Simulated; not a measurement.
# Layer-resolved density of states of 2H-TiI₂ monolayer

The density of states of 2H-TiI₂ monolayer, projected onto the atoms of each layer (PBE-D3(BJ), 12 × 12 k-points in the plane). Symbols along the top name the layers, the dashed line is the valence edge. The brightest or darkest 1 % of values share one colour.

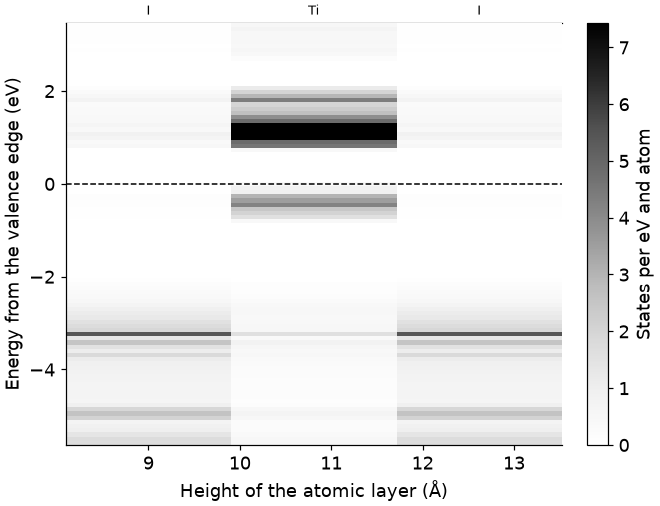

On this mesh of k-points the gap is 0.67 eV, and no layer has states in it. In the top 1 eV of the valence band the Ti layer at 10.8 Å has the most states per atom (1.61 per eV), in the lowest 1 eV of the conduction band the Ti layer at 10.8 Å (4.91). Only some of the empty bands were computed, so the map stops below the last of them and may lack states near its top. Spin–orbit coupling is left out. Whether such a sheet can be made isn't tested here.

Run time: 16 s on 2 threads of Arm Neoverse V1, shared host (SCF, bands and DOS, PBE-D3(BJ), TiI2, 3 atoms, k-mesh 12×12×1, cutoff 420 eV).
